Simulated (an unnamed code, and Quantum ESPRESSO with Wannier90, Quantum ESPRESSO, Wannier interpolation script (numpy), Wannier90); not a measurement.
# 2H PtSeTe monolayer in the unnamed code and in Quantum ESPRESSO with Wannier90

The same cell of 2H PtSeTe monolayer goes through two programs. Which numbers are robust?

Main program and level: unnamed code, and Quantum ESPRESSO with Wannier90; PBE, plane waves, spinors with spin–orbit coupling; Wannier interpolation.

### 1. Starting point

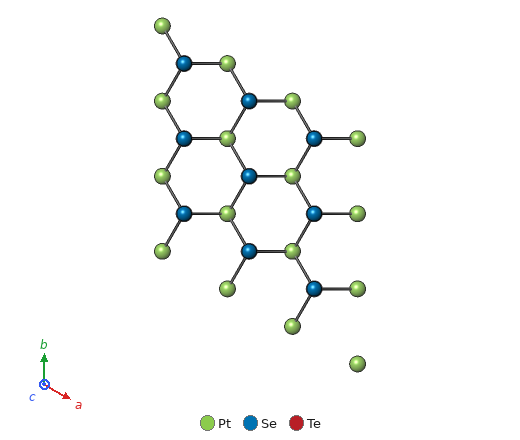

The starting structure, seen from above (platinum green, selenium blue, tellurium red). 3×3×1 cells are drawn. Bonds to atoms that aren't drawn are left out. Some periodic images of atoms are drawn too.

The cell holds 3 atoms: 1 Pt, 1 Se and 1 Te. Cell: a = 3.376 Å, b = 3.376 Å, c = 16.430 Å, α = 90.0°, β = 90.0°, γ = 120.0°. own sheet built from covalent radii, 13 A of vacuum; start for a relaxation. Vacuum lies along c.

 

### 2. Coarse relaxation

The built sheet is only a guess, so atoms and in-plane cell are relaxed first, cheaply: no spin–orbit coupling and a coarse mesh. The height of the cell is held.

Input file input.yaml:

```yaml
crystal:
  lattice:
    - [3.3761, 0.0, 0.0]
    - [-1.68805, 2.923788, 0.0]
    - [0.0, 0.0, 16.43]
  atoms:
    - { symbol: Pt, position: [0.0, 0.0, 0.50542513] }
    - { symbol: Se, position: [0.33333333, 0.66666667, 0.60155846] }
    - { symbol: Te, position: [0.33333333, 0.66666667, 0.39301641] }
kpoints:
  mp_grid: { grid: [6, 6, 1] }
scf:
  occupations: { method: fermi_dirac, width: 0.05 }
  max_iter: 100
  lower_state_search: "off"
hamiltonian:
  xc: pbe
  pseudopotentials: { kind: paw, paw: { folder: soft_1 } }
relax:
  adjacent_minimum: "off"
  f_tol: 0.05
  max_steps: 40
  cell: { fix: [c, alpha, beta] }
```

Command:

```
$ dft run input.yaml --threads 4 --pin off --max-ram 10240MiB --backend cpu --events-out ev --progress --plain --runs-dir out
```

Numbers of over 12 decimals in the logs are rounded to 6 here.

Output:

```text
Engine: dft, x86_64-unknown-linux-gnu
Pseudopotentials: kind: paw
Pseudopotential: Pt, paw, valence charge 18, recommended cutoff 420 eV (normal), soft_1/Pt.paw
Pseudopotential: Se, paw, valence charge 16, recommended cutoff 420 eV (normal), soft_1/Se.paw
Pseudopotential: Te, paw, valence charge 16, recommended cutoff 420 eV (normal), soft_1/Te.paw
Functional definition: PBE
[...]
F+E_penalty+E_count = -24973.84078293 eV   max|allowed force component| = 1.575e-2 eV/Å   (the final SCF, on the basis selected at the relaxed cell)
  cell:  # Å, volume = 201.6314 Å³
    - [3.764393, 0, 0]
    - [-1.882197, 3.260060, 0]
    - [0, 0, 16.43]
  atoms:
    - { symbol: Pt, position: [-3.700743401630845e-17, -2.4671622953265837e-17, 0.502398] }
    - { symbol: Se, position: [0.333333, 0.666667, 0.591020] }
    - { symbol: Te, position: [0.333333, 0.666667, 0.406582] }
[key lines of the parts left out:]
SCF converged after 7 iterations
Free energy (F): -24973.840783 eV
Fermi energy:    1.469527 eV
P = ⅓ Tr σ = 0.0351 GPa (0.351 kbar)
```

Wall time 11 s (4 threads of Intel Xeon Platinum 8259CL at 2.50GHz (Skylake/Cascade Lake), shared host); peak memory 0.56 GiB.

Step by step:

| step | energy less that of the first step (eV) | largest force component (eV/Å) | pressure (GPa) | volume (Å³) |
| --- | --- | --- | --- | --- |
| 1 | 0.0000 | 0.7177 | 4.43 | 162.18 |
| 2 | -0.2717 | 0.7870 | -0.49 | 178.78 |
| 3 | -0.4227 | 0.3442 | 0.00 | 191.22 |
| 4 | -0.4514 | 0.3111 | 0.22 | 198.88 |
| 5 | -0.4579 | 0.1945 | 0.10 | 200.50 |
| 6 | -0.4620 | 0.0104 | -0.06 | 200.68 |
| 7 | -0.4621 | 0.0013 | -0.01 | 200.20 |
| 8* | -0.4708 | 0.0043 | 0.06 | 200.20 |
| 9 | -0.4712 | 0.0158 | 0.04 | 201.63 |
| 10* | -0.4713 | 0.0157 | 0.04 | 201.63 |

Relaxation steps marked * repeat the geometry before them on a plane-wave basis chosen anew for their cell, so energy and pressure can jump there.

The run keeps the 6 symmetry operations that it works with, so distortions that break them were not tested.

| cell as run | before | after | change |
| --- | --- | --- | --- |
| a (Å) | 3.376 | 3.764 | +11.5 % |
| b (Å) | 3.376 | 3.764 | +11.5 % |

The atoms that moved most (Å, along periodic axes as changes of fractional coordinates times the final cell, across vacuum about the mean position):

| atom | dx | dy | dz | length |
| --- | --- | --- | --- | --- |
| Te3 | 0.000 | 0.000 | 0.223 | 0.223 |
| Se2 | 0.000 | 0.000 | -0.173 | 0.173 |
| Pt1 | 0.000 | 0.000 | -0.050 | 0.050 |

The relaxed structure:

```xyz
3
Lattice="3.7644 0.0000 0.0000 -1.8822 3.2601 0.0000 0.0000 0.0000 16.4300" Properties=species:S:1:pos:R:3
Pt    0.0000    0.0000    8.2544
Se    0.0000    2.1734    9.7105
Te    0.0000    2.1734    6.6801
```

### 3. Relaxation

A finer mesh and a tighter force limit finish the relaxation; a new start also renews the basis for the changed cell.

input.yaml, the sections that differ from step 2:

```yaml
crystal:
  lattice:
    - [3.7643931276, 0.0, 0.0]
    - [-1.8821965638, 3.2600600783, 0.0]
    - [0.0, 0.0, 16.43]
  atoms:
    - { symbol: Pt, position: [0.0, 0.0, 0.5023978893] }
    - { symbol: Se, position: [0.3333333333, 0.6666666667, 0.5910202964] }
    - { symbol: Te, position: [0.3333333333, 0.6666666667, 0.4065818143] }
kpoints:
  mp_grid: { grid: [7, 7, 1] }
relax:
  adjacent_minimum: "off"
  f_tol: 0.01
  max_steps: 60
  cell: { fix: [c, alpha, beta] }
# scf, hamiltonian: as in step 2
```

Output:

```text
[...]
Crystal: 3 atoms, lattice volume = 201.631 Å³
Basis set: ecut = 420 eV, 3931 PW (Γ), exchange–correlation on 54×54×240 points (8 copies of the dense FFT grid, shifted against one another)
Bands: 30, of which v1, the nominal top of the filled ones, is band 25 counted from 1 (24 counted from 0)
Symmetry: 6 space group operations
[...]
k-points: 8 of 49 (time reversal used)
[...]
P = ⅓ Tr σ = -0.0019 GPa (-0.019 kbar)
--- Relaxed structure (5 steps of the walk, 5 accepted, 1 SCFs on fresh bases) ---
[...]
cell:  # Å, volume = 205.6429 Å³
    - [3.801656, 1.378993932341229e-18, 0]
    - [-1.900828, 3.292330, 0]
    - [0, 0, 16.43]
  atoms:
    - { symbol: Pt, position: [-5.008945614966693e-19, -3.700743415524896e-17, 0.501364] }
    - { symbol: Se, position: [0.333333, 0.666667, 0.589761] }
    - { symbol: Te, position: [0.333333, 0.666667, 0.408875] }
[key lines of the parts left out:]
SCF converged after 7 iterations
Free energy (F): -24973.858702 eV
Fermi energy:    1.494777 eV
```

The job ended after 7.6 s (4 threads; peak memory 0.57 GiB; 26 s of CPU time).

The steps of the relaxation:

| step | energy less that of the first step (eV) | largest force component (eV/Å) | pressure (GPa) | volume (Å³) |
| --- | --- | --- | --- | --- |
| 1 | 0.0000 | 0.1345 | 0.00 | 201.63 |
| 2 | -0.0023 | 0.1499 | 0.33 | 204.00 |
| 3 | -0.0043 | 0.0464 | -0.04 | 205.79 |
| 4 | -0.0046 | 0.0123 | 0.01 | 205.57 |
| 5 | -0.0046 | 0.0002 | 0.00 | 205.64 |
| 6* | -0.0049 | 0.0004 | 0.00 | 205.64 |

Relaxation steps marked * repeat the geometry before them on a plane-wave basis chosen anew for their cell, so energy and pressure can jump there.

Forces are held to the 6 operations that the run works with; a distortion that breaks them can't arise in this run.

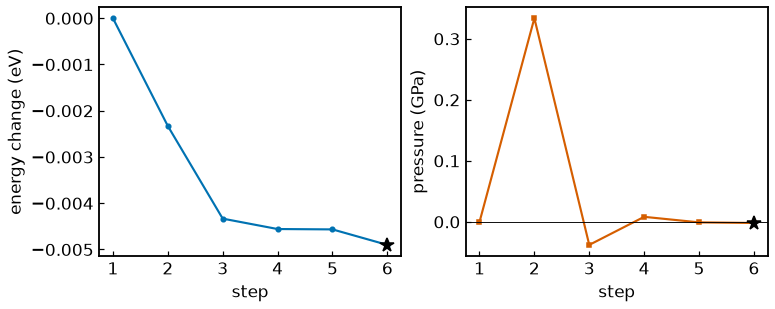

Energy and pressure along the relaxation. Stars mark steps on a basis chosen anew.

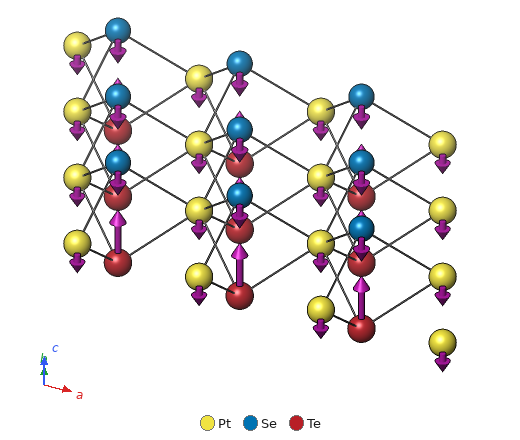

Displacements in the relaxation, exaggerated, measured against the changing cell; the longest in the cell stands for 0.04 Å. Bonds to atoms that aren't drawn are left out. 3×3×1 cells are drawn. Some periodic images of atoms are drawn too.

| cell as run | before | after | change |
| --- | --- | --- | --- |
| a (Å) | 3.764 | 3.802 | +1.0 % |
| b (Å) | 3.764 | 3.802 | +1.0 % |

The atoms that moved most (Å, along periodic axes as changes of fractional coordinates times the final cell, across vacuum about the mean position):

| atom | dx | dy | dz | length |
| --- | --- | --- | --- | --- |
| Te3 | 0.000 | 0.000 | 0.038 | 0.038 |
| Se2 | 0.000 | 0.000 | -0.021 | 0.021 |
| Pt1 | 0.000 | 0.000 | -0.017 | 0.017 |

Final coordinates:

```
Pt Se Te
1.0
     3.80166    0.00000    0.00000
    -1.90083    3.29233    0.00000
     0.00000    0.00000   16.43000
Pt Se Te
1 1 1
Direct
  0.00000 0.00000 0.50136
  0.33333 0.66667 0.58976
  0.33333 0.66667 0.40888
```

The relaxations use PAW potentials, the runs below norm-conserving ones.

### 4. Self-consistent run, the unnamed code

A spin Hall current needs spin–orbit coupling here, so the states are spinors from the start. The run fixes the density and the energy scale for the windows of the Wannier step. A path through the zone is solved too, as a test for the model.

Input file input.yaml:

```yaml
crystal:
  lattice:
    - [3.8016557469, 0.0, 0.0]
    - [-1.9008278735, 3.2923304533, 0.0]
    - [0.0, 0.0, 16.43]
  atoms:
    - { symbol: Pt, position: [0.0, 0.0, 0.5013641917] }
    - { symbol: Se, position: [0.3333333333, 0.6666666667, 0.5897606281] }
    - { symbol: Te, position: [0.3333333333, 0.6666666667, 0.4088751801] }
kpoints:
  mp_grid: { grid: [6, 6, 1] }
  band_path:
    path:
      - [0.0, 0.0, 0.0]
      - [0.5, 0.0, 0.0]
      - [0.3333333333, 0.3333333333, 0.0]
      - [0.0, 0.0, 0.0]
    npoints: 15
scf:
  occupations: { method: fermi_dirac, width: 0.05 }
  n_extra_bands: 8
  max_iter: 120
  lower_state_search: "off"
hamiltonian:
  xc: pbe
  pseudopotentials: { kind: nc_fr }
magnetization:
  noncollinear: true
  spin_orbit: true
basis:
  ecutwfc: 940.0
output:
  write_bands: true
  eigenvalues: true
checkpoint:
  write: ck
```

Output:

```text
Warning: basis.ecutwfc = 940 eV is below the records' recommended 1170.089609 eV, and the density's cutoff is lower with it unless basis.ecutrho_ratio is high enough to keep the records' density cutoff: compare with a run at a higher cutoff
[...]
k-point 0: bands = [... 46 lower, 1.8473, 1.8473, 2.0233, 2.0233, 2.5336, 2.5336, 3.0474, 3.0474, ... 4 higher]
  k-point 1: bands = [... 46 lower, 1.1064, 1.2216, 1.4900, 1.6375, 1.7247, 1.7408, 2.6320, 2.6972, ... 4 higher]
  k-point 2: bands = [... 46 lower, 0.0890, 0.1675, 0.6294, 0.6303, 2.0933, 2.1533, 2.8099, 2.8224, ... 4 higher]
  k-point 6: bands = [... 46 lower, -1.2214, -1.1693, 0.0736, 0.7885, 1.7878, 1.9142, 2.8025, 2.9677, ... 4 higher]
[key lines of the parts left out:]
SCF converged after 7 iterations
Magnetization: |M| = 0.0000 μB,  M = (+0.0000, +0.0000, +0.0000) μB
Free energy (F): -9707.761049 eV
Fermi energy:    1.621750 eV
```

The job ended after 59 s (4 threads; peak memory 2.9 GiB; 3.9 min of CPU time).

This step gave:

| Item | Value |
| --- | --- |
| Fermi energy | 1.622 eV |

The run, held to time reversal, converged; its Fermi energy lies at 1.62 eV on this program's zero.

The cutoff lies under the one recommended for these potentials, to save time; total energies need not be converged at it.

### 5. Topological invariants

The run restarts from the converged density, follows the filled states over planes of the zone, and reads parities where the symmetry of the state allows it.

input.yaml, the sections that differ from step 4:

```yaml
kpoints:
  mp_grid: { grid: [6, 6, 1] }
checkpoint:
  read: ck
output:
  topological_invariants: true
# crystal, scf, hamiltonian, magnetization, basis: as in step 4
```

Output:

```text
[...]
Crystal: 3 atoms, lattice volume = 205.643 Å³
Basis set: ecut = 940 eV, 13487 PW (Γ)
Bands: 58, of which v1, the nominal top of the filled ones, is band 50 counted from 1 (49 counted from 0)
Symmetry: 6 space group operations + 6 with time reversal
[...]
k-points: 7 of 36 (time reversal used)
[...]
smallest direct gap kept (no minimum is searched for): 0.0096 eV, known to 1.3e-3 eV, at k = (0.1094, 0.7656, 0.0000) in reciprocal vectors
  plane       ν
  k3 = 0      –   in a cell that reaches it, or an image of one, bands 50 and 51 are not found separated: smallest gap kept 0.0096 eV, known to 1.3e-3 eV, at k = (0.1094, 0.7656, 0.0000) in reciprocal vectors
[key lines of the parts left out:]
Converged-ψ floor refinement (derivative, response, wavefunction or occupation consumer): ⟨swp⟩=7.4  Hψ=3028  notcnv=0
SCF converged after 3 iterations
Magnetization: |M| = 0.0000 μB,  M = (+0.0000, +0.0000, +0.0000) μB
Free energy (F): -9707.761049 eV
Fermi energy:    1.621926 eV
```

It took 74 s on 4 threads; peak memory 4.7 GiB.

Planes of the zone:

| normal | place | result |
| --- | --- | --- |
| b3 | centre | bands touch or are unresolved |

The lowest 50 bands and the next ones touch, or come too close for this mesh to tell, so no index of the whole zone is read.

### 6. Overlaps and projections

Hall sums need up to millions of k-points, far too many to solve directly. Wannier functions carry the Hamiltonian from a coarse mesh to any point. States in the frozen window are kept exactly on the mesh, and the wide outer window gives the s and p orbitals states to project on.

Trial orbitals: Pt 6s, Pt 5d, Se 4s, Se 4p, Te 5s and Te 5p (28 spinor functions). The windows are counted from the Fermi energy of the run before: outer to 10.0 eV above it, frozen to 2.0 eV.

input.yaml: that of step 5 with these lines changed.

```diff
@@ -26,3 +26,14 @@
   read: ck
+  post_process_only: true
 output:
-  topological_invariants: true
+  wannier:
+    kmesh: [4, 4, 1]
+    projections:
+      - { species: Pt, l: s, shell: 6 }
+      - { species: Pt, l: d, shell: 5 }
+      - { species: Se, l: s, shell: 4 }
+      - { species: Se, l: p, shell: 4 }
+      - { species: Te, l: s, shell: 5 }
+      - { species: Te, l: p, shell: 5 }
+    seedname: w
+    disentanglement: { window: [-12.95, 11.62], frozen_window: [-12.95, 3.66] }
```

Output:

```text
[...]
Crystal: 3 atoms, lattice volume = 205.643 Å³
Basis set: ecut = 940 eV, 13487 PW (Γ)
Bands: 58, of which v1, the nominal top of the filled ones, is band 50 counted from 1 (49 counted from 0)
Symmetry: 6 space group operations + 6 with time reversal
[...]
k-points: 7 of 36 (time reversal used)
Projection manifold: j_resolved (fully-relativistic pseudo-atomic orbitals)
[...]
--- Band table (eV; the first three rows and the last of 7) ---
  k-point 0: bands = [... 46 lower, 1.8473, 1.8473, 2.0233, 2.0233, 2.5336, 2.5336, 3.0474, 3.0474, ... 4 higher]
  k-point 1: bands = [... 46 lower, 1.1064, 1.2216, 1.4900, 1.6375, 1.7247, 1.7408, 2.6320, 2.6972, ... 4 higher]
  k-point 2: bands = [... 46 lower, 0.0890, 0.1675, 0.6294, 0.6303, 2.0933, 2.1533, 2.8099, 2.8224, ... 4 higher]
  k-point 6: bands = [... 46 lower, -1.2214, -1.1693, 0.0736, 0.7885, 1.7878, 1.9142, 2.8025, 2.9677, ... 4 higher]
[key lines of the parts left out:]
Magnetization: |M| = 0.0000 μB,  M = (+0.0000, +0.0000, +0.0000) μB
Free energy (F): -9707.761049 eV
Fermi energy:    1.621750 eV
```

Wall time 77 s (4 threads); peak memory 2.8 GiB; 5 min of CPU time.

The run warns that some states missed the solver's threshold; the test on the path below shows whether that reached the model.

The run wrote the overlaps, projections and energies for the next step.

(Continued in part 2 of 3.)

[Logs and program files are shortened in this print: banners, set-up blocks, solver, clock and traceback lines can be left out without a mark of their own.]

[Logs are printed without paths, hosts, clocks, repeated set-up lines and the standing remarks that a program may print on its own settings, such as how far it seeks lower states.]

[Hosts, paths, dates, database ids (printed as entryN), source tags and the programs' standing remarks are cut or masked in the printed files.]

[Where a cell is said to come from a database of computed structures, the database is the Materials Project.]

[Lattice constants of own cells that a recipe calls measured were typed without a cited source.]

[This study's Quantum ESPRESSO runs used version 7.5.]
